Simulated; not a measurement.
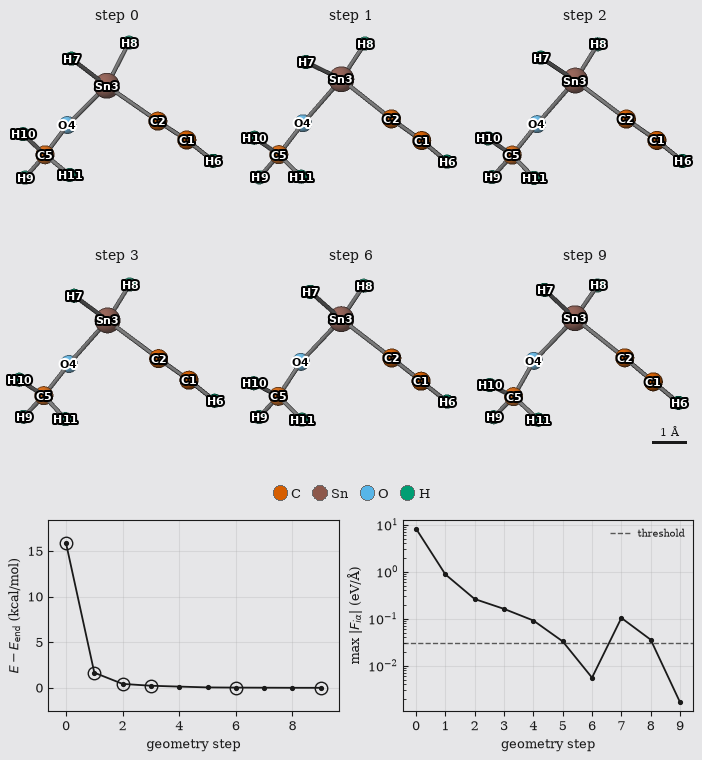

Frames of a relaxation of C3H6OSn (coarse preliminary run), marked on the history of the run. Style: ball-and-stick. Shown at a tilt.

The start comes from a force field.

Theory: RKS PBE-D4/def2-SVP. (force threshold 0.03 eV/Å; at most 200 steps)

Q: What happens along the run?

A: After 9 geometry steps the energy has fallen by 15.9 kcal/mol. The largest force component goes from 8.3 to 0.0017 eV/Å. The forces were under the threshold at step 6 (counted from 0), but the run went on from there. The largest move after the best rigid fit is that of H10, 0.35 Å. Largest moves by element: H 0.35 Å, Sn 0.23 Å, O 0.20 Å, C 0.11 Å. Near-neighbour distances that change, for instance: Sn3–H7 1.806 → 1.728 Å, C1–C2 1.152 → 1.229 Å, C5–H9 1.051 → 1.112 Å, Sn3–O4 1.972 → 2.012 Å. Among the angles between lasting bonds that change: H7–Sn3–H8 106.3° → 116.1°, Sn3–O4–C5 109.1° → 118.9°, O4–Sn3–H8 110.1° → 103.6°. From step 0 to 1: Sn3 moves most (0.19 Å), energy −14.2 kcal/mol. From step 1 to 2: H7 moves most (0.14 Å), energy −1.23 kcal/mol. From step 2 to 3: H7 moves most (0.07 Å), energy −0.20 kcal/mol. From step 3 to 6: H7 moves most (0.13 Å), energy −0.20 kcal/mol. From step 6 to 9: H10 moves most (0.09 Å), energy −0.02 kcal/mol.

| step | E − E(0), kcal/mol | largest force component, eV/Å |
| --- | --- | --- |
| 0 | 0.00 | 8.2506 |
| 1 | -14.21 | 0.8780 |
| 2 | -15.44 | 0.2620 |
| 3 | -15.65 | 0.1616 |
| 4 | -15.74 | 0.0915 |
| 5 | -15.83 | 0.0329 |
| 6 | -15.85 | 0.0056 |
| 7 | -15.86 | 0.1038 |
| 8 | -15.87 | 0.0357 |
| 9 | -15.87 | 0.0017 |

Cost: the run behind this (11 atoms in its input) needed 7.5 s of wall time on 4 threads of Intel Xeon 6975P-C. Launch command: `dft run in.yaml --threads 4 --pin off --events-out ev --progress --plain --max-ram 10444MiB`. The host was shared, and the program was a development build.
